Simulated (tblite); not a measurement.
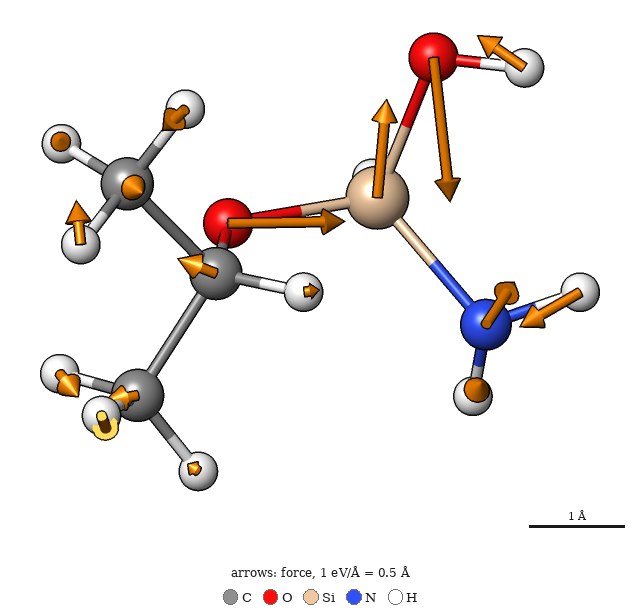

Starting geometry of C₃H₁₁NO₂Si (charge +1, multiplicity 2) with the computed forces as orange arrows. The picture is a ball-and-stick view, seen at a tilt.

All numbers below come from GFN2-xTB geometry optimisation, gas phase (tblite). 

### What follows when this structure is relaxed?

It isn't relaxed: the largest force vector, on an O atom, is 3.13 eV/Å. The final displacements have little in common with the starting forces (cosine between the two patterns 0.20). An H atom moves most after the best rigid fit: 1.86 Å. Largest moves by element: H 1.86 Å, O 1.55 Å, N 0.92 Å, C 0.71 Å, Si 0.40 Å. Some distances before and after: O–Si 1.722 → 1.601 Å, O–Si 1.687 → 1.613 Å, N–Si 1.782 → 1.723 Å, H–N 1.058 → 1.008 Å. Bond angles that change, for instance: C–O–Si 116.8° → 137.6°, Si–O–H 108.6° → 129.2°, O–C–H 116.2° → 103.8°. Among other motions, groups turn about C–O by about 160°, O–Si by about 100°, C–C by about 20°. The energy falls by 1.410 eV in 238 geometry steps. Cost: 1.9 s on 1 thread of Arm Neoverse V1, with other jobs on the host.
